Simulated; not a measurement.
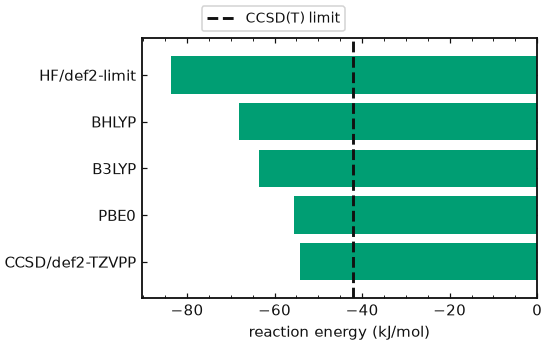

Electronic reaction energy of CH₆OS₂Si (OC([SiH3])(S)S) + H₂ ([H][H]) → CH₄OS₂ (OC(S)S) + SiH₄ ([SiH4]) (SMILES in brackets) at several levels (functionals in def2-TZVPP unless a basis is named), isolated molecules at PBE0-D4 triple-zeta geometries, minima by their frequencies, no zero-point or thermal terms. The line is frozen-core CCSD(T) at the basis limit (MP2 extrapolated from triple and quadruple zeta, plus CCSD(T) less MP2 in a smaller set). The distance of CCSD/def2-TZVPP to the limit includes basis error. The limit lies 4.9 kJ/mol from CCSD(T)/def2-TZVPP, so the line itself is uncertain by a part of that.

Question: What do zero-point energy and temperature add?

Answer: Zero-point change 20.6 kJ/mol; at 298.15 K and 1 bar the CCSD(T) limit plus thermal terms gives an enthalpy of reaction of −27.2 and a free energy of −29.8 kJ/mol (harmonic PBE0-D4 modes, ideal gas).

Question: Give the values.

Answer:
```csv
level,kJ/mol,less CCSD(T) limit
HF/def2-limit,−83.7,−41.7
BHLYP,−68.1,−26.1
B3LYP,−63.5,−21.5
PBE0,−55.5,−13.5
CCSD/def2-TZVPP,−54.1,−12.1
CCSD(T) limit,−42.0,0.0
```
